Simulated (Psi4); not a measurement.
## Property calculation of Al2H6

Al2H6, set up with HF/def2-TZVPD, RHF (Psi4 1.11).

The geometry comes from this level: GFN2-xTB.

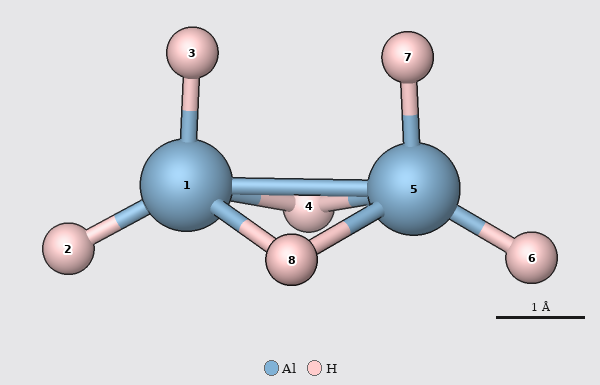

Fig. 1: The input geometry (ball-and-stick view, seen at a tilt; atoms are numbered from 1 in the order of the input). Sticks mark near contacts.

Input file (run.py)
```python
import psi4

psi4.set_memory('1600 MB')
psi4.set_num_threads(1)
psi4.core.set_output_file('output.dat', False)

mol = psi4.geometry("""
0 1
Al    -0.352220     0.504670    -1.140050
H     -0.405500     1.657990    -2.182450
H     -1.047740    -0.865200    -1.376770
H     -0.714070     0.919060     0.615110
Al     0.405410    -0.405650     1.163050
H      1.156470    -0.196140     2.508820
H     -0.298360    -1.740920     0.792220
H      1.256010     0.126190    -0.379940
symmetry c1
""")

psi4.set_options({
    'basis': 'def2-TZVPD',
    'puream': True,
    'scf_type': 'cd',
    'cholesky_tolerance': 1e-05,
})

energy_value, wavefunction = psi4.energy("scf", molecule=mol, return_wfn=True)
psi4.oeprop(wavefunction, "DIPOLE", "QUADRUPOLE", "MULLIKEN_CHARGES", "LOWDIN_CHARGES", title="SCF")
print(f'scf energy: {energy_value:.10f} Eh')
```

Hardware: 1 thread of Intel Xeon @ 2.90GHz (Ice Lake), 64 GiB of memory available, shared host.

Command:
```bash
python run.py
```

Output
```
=> Loading Basis Set <=

    Name: DEF2-TZVPD
    Role: ORBITAL
    Keyword: BASIS

         ---------------------------------------------------------
                                   SCF
                              RHF Reference
                        1 Threads,   1525 MiB Core
         ---------------------------------------------------------

  ==> Geometry <==

    Molecular point group: c1
    Full point group: C1

    Geometry (in Angstrom), charge = 0, multiplicity = 1:

       Center              X                  Y                   Z               Mass
    ------------   -----------------  -----------------  -----------------  -----------------
         AL          -0.375241849584     0.461811877312    -1.150004758555    26.981538530000
         H           -0.428521849584     1.615131877312    -2.192404758555     1.007825032230
         H           -1.070761849584    -0.908058122688    -1.386724758555     1.007825032230
         H           -0.737091849584     0.876201877312     0.605155241445     1.007825032230
         AL           0.382388150416    -0.448508122688     1.153095241445    26.981538530000
         H            1.133448150416    -0.238998122688     2.498865241445     1.007825032230
         H           -0.321381849584    -1.783778122688     0.782265241445     1.007825032230
         H            1.232988150416     0.083331877312    -0.389894758555     1.007825032230

  Running in c1 symmetry.

  Rotational constants: A =      1.78381  B =      0.15277  C =      0.14755 [cm^-1]
  Rotational constants: A =  53477.18514  B =   4579.97101  C =   4423.36573 [MHz]
  Nuclear repulsion =   78.024575075679223

  Charge       = 0
  Multiplicity = 1
  Electrons    = 32
  Nalpha       = 16
  Nbeta        = 16

  ==> Algorithm <==

  SCF Algorithm Type is CD.
  DIIS enabled.
  MOM disabled.
  Fractional occupation disabled.
  Guess Type is SAD.
  Energy threshold   = 1.00e-06
  Density threshold  = 1.00e-06
  Integral threshold = 1.00e-12

  ==> Primary Basis <==

  Basis Set: DEF2-TZVPD
    Blend: DEF2-TZVPD
    Number of shells: 60
    Number of basis functions: 140
    Number of Cartesian functions: 152
    Spherical Harmonics?: true
    Max angular momentum: 3

  ==> Integral Setup <==
```

Outcome

- outcome: refused by the program

Diagnosis

The program refused the input: “Fatal Error: Not enough memory for CD.”

The Psi4 run behind this (8 atoms in its input) lasted 9.3 s of wall time on one thread of Intel Xeon Platinum 8375C (Ice Lake). The machine was shared, so the time is rough.
